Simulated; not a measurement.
System: EuCuO2, space group R-3m (No. 166), 4 atoms in the cell, NaFeO2 type.

```cif
data_structure
_symmetry_space_group_name_H-M 'P 1'
_symmetry_Int_Tables_number 1
_cell_length_a 6.5844
_cell_length_b 6.5844
_cell_length_c 6.5844
_cell_angle_alpha 30.436
_cell_angle_beta 30.436
_cell_angle_gamma 30.436
_cell_volume 64.93
loop_
_atom_site_label
_atom_site_type_symbol
_atom_site_fract_x
_atom_site_fract_y
_atom_site_fract_z
_atom_site_occupancy
Cu1 Cu 0.50000 0.50000 0.50000 1
Eu1 Eu 0.00000 0.00000 0.00000 1
O1 O 0.26670 0.26670 0.26670 1
O2 O 0.73330 0.73330 0.73330 1
```

Level of theory: DFT PBE+U, scalar-relativistic, plane waves, PAW, Ueff = 5 eV on Eu f, spin-polarised, 6×6×6 k mesh, Gaussian smearing of 0.05 eV.

How will the Eu f shell be filled?

Counting eigenvalues over 0.6 as filled, Eu has 6 filled f states (f⁶), 6 up and 0 down; the eigenvalues sum to 6.2. The small eigenvalues come from mixing with neighbours' orbitals.

Start of the run: from atoms, symmetry kept, no search. Such runs often end in metastable states, so this need not be the lowest one. The cell is at −6 GPa in this functional. Spin-orbit coupling is left out, which matters for Eu.

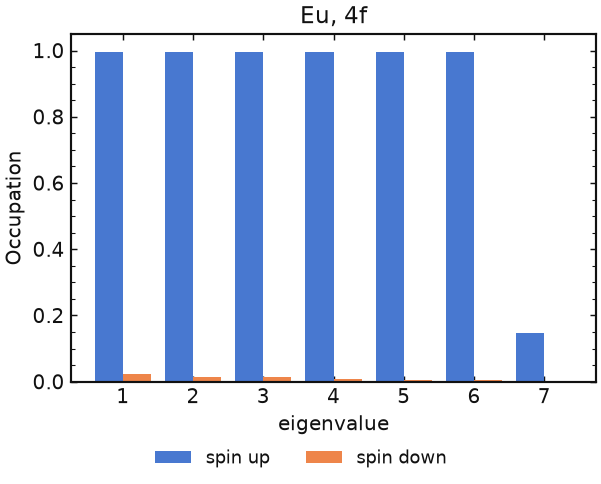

Eigenvalues of the local occupation matrix of the f shell (Löwdin-orthogonalised atomic projectors).

The run behind this (4 atoms in its input) took 5.3 s of wall time on 4 threads of Arm Neoverse V2, with a peak memory of 0.52 GiB. Launch command: `dft run input.yaml --threads 4 --pin off --max-ram 6144MiB --backend cpu --events-out ev --progress --plain --runs-dir out`. The host was shared with other jobs. The program was a development build.
